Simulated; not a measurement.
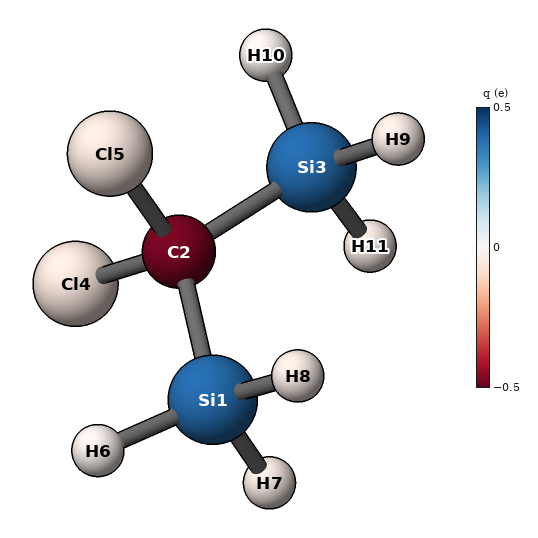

Atoms are coloured by their Mulliken charges. The geometry was computed by an optimisation with PBE-D4/def2-SVP. No frequency run is at hand to confirm it as a minimum. Level of theory: RKS PBE-D4/def2-SVP.

Question: Which atom carries the highest charge (most positive or least negative)?

Answer: Si1, Si3 (0.38 e).

Question: And the lowest?

Answer: C2 (−0.47 e).

List the Mulliken charges.

```json
{"atom": "Si1", "value (e)": "0.38"}
{"atom": "C2", "value (e)": "−0.47"}
{"atom": "Si3", "value (e)": "0.38"}
{"atom": "Cl4", "value (e)": "−0.05"}
{"atom": "Cl5", "value (e)": "−0.05"}
{"atom": "H6", "value (e)": "−0.02"}
{"atom": "H7", "value (e)": "−0.04"}
{"atom": "H8", "value (e)": "−0.04"}
{"atom": "H9", "value (e)": "−0.04"}
{"atom": "H10", "value (e)": "−0.02"}
{"atom": "H11", "value (e)": "−0.04"}
```

Mulliken values depend strongly on the basis set and can even reverse the polarity of a bond.

Run time: the run behind this (11 atoms in its input) took 8.5 s (wall time) on 4 threads of Arm Neoverse V1. Launch command: `dft run in.yaml --threads 4 --pin off --events-out ev --progress --plain --max-ram 10444MiB`. The host was shared, so the time is rough. The program was a development build.
